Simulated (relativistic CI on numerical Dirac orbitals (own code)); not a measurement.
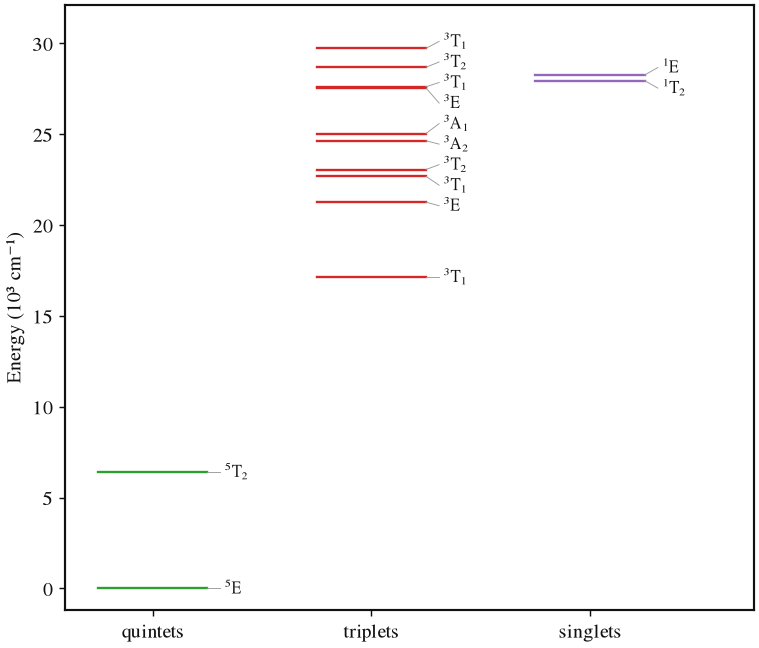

Terms of d⁶ with B = 880 and C = 4,280 cm⁻¹ in a field of Td symmetry with 10Dq = −6,420 cm⁻¹. Parametric ligand-field model of a d shell (Racah B and C, crystal field, no spin-orbit coupling), computed by exact diagonalisation.

What absorption bands follow from this ladder?

The ground term is ⁵E, high spin, with 3.0 electrons in the e pair. Lowest spin-allowed bands: ⁵T₂ at 6,420 cm⁻¹. Lowest spin-forbidden terms: ³T₁ at 17,100 cm⁻¹ and ³E at 21,300 cm⁻¹.
